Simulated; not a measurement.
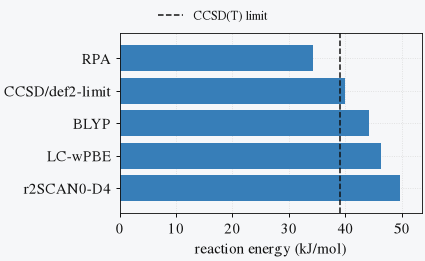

Electronic reaction energy of MgCl₂ ([Cl][Mg][Cl]) + SiH₄O (O[SiH3]) → MgSiH₃OCl ([SiH3][O][Mg][Cl]) + HCl (Cl) (SMILES in brackets) at several levels (functionals in def2-TZVPP unless a basis is named), isolated molecules at PBE0-D4 triple-zeta geometries, minima by their frequencies, no zero-point or thermal terms. The line is frozen-core CCSD(T) at the basis limit (MP2 extrapolated from triple and quadruple zeta, plus CCSD(T) less MP2 in a smaller set). RPA holds a correlation term that converges slowly with the basis, so part of the distance to the limit is basis error. No dispersion term is added to BLYP and LC-wPBE.

Question: Which level comes closest to the line (CCSD(T) limit), and which misses most?

Answer: Closest CCSD/def2-limit (40.0 kJ/mol), against 39.1 kJ/mol; farthest r2SCAN0-D4 (49.7 kJ/mol).

Question: What range do the values span, the line included?

Answer: From 34.4 kJ/mol (RPA) to 49.7 kJ/mol (r2SCAN0-D4).

Known limits of this run: outer-core shells are correlated without core-valence functions, which makes the correlated values less sure; one conformer of each flexible molecule.
